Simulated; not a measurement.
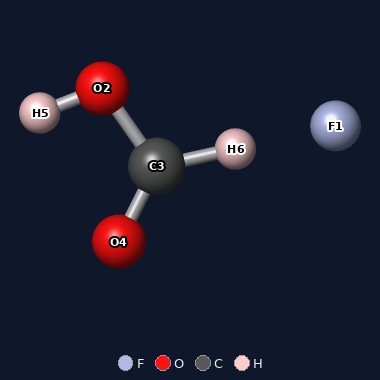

The system is the pair F···CH₂O₂, charge −1; the picture shows the reference structure. 
- Coordinates scanned: (1) separation of H6 and F1 along their line in the relaxed pair; (2) sideways slip of F1.
- Nothing is relaxed (both partners rigid).
- The grid has 11 × 11 points.
- Points are written as (first, second).
- Energies: kJ/mol, counted from the lowest grid point.
- The calculation used RHF-MP2, frozen core/def2-TZVPD.

Its coordinates:

```xyz
6

F     0.6563   -0.4324   -2.3673
O     0.7173    0.1279    1.0111
C    -0.2885    0.0282    0.0711
O    -1.4437    0.1558    0.4418
H     0.2380    0.2941    1.8437
H     0.1206   -0.1738   -1.0004
```

Range: separation of H6 and F1 along their line in the relaxed pair from 1.252 to 2.652 Å; sideways slip of F1 from −2.20 to 2.20 Å.

Question: Predict the map.

Answer: The lowest grid point is at (1.512 Å, 0.00 Å). No other kind of well shows on this grid. The highest grid point, (2.652 Å, −2.20 Å), lies 81 kJ/mol above the lowest. Round the minimum the two coordinates are nearly uncoupled. At the lowest point F1···H6 is 1.51 Å, a hydrogen-bond distance.

```csv
"second ↓, first →",1.252,1.308,1.399,1.512,1.640,1.783,1.937,2.102,2.277,2.460,2.652
2.20,66,66,66,67,68,69,71,72,74,76,78
1.76,50,50,50,52,53,56,59,62,65,69,72
1.32,32,32,32,34,37,41,45,50,55,60,65
0.88,19,17,16,17,20,26,32,39,46,53,59
0.44,15,9,5,5,8,14,22,30,39,47,54
0.00,16,8,2,0,3,10,18,27,36,45,53
−0.44,14,9,5,5,8,14,22,31,39,47,55
−0.88,19,17,16,18,21,27,33,40,47,54,60
−1.32,34,33,34,36,39,43,47,52,57,62,66
−1.76,52,52,53,54,56,59,61,64,68,71,74
−2.20,69,69,70,70,71,72,74,75,77,79,81
```

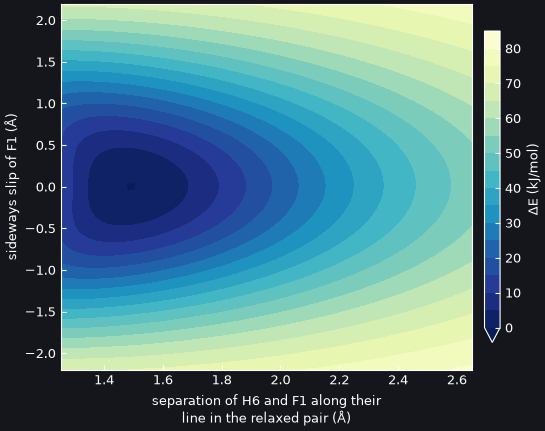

In the figure: filled contours. Between grid points the surface is interpolated.

Time for the 121 points that were run: 21 min on 1 thread of Arm Neoverse V2 (shared host).
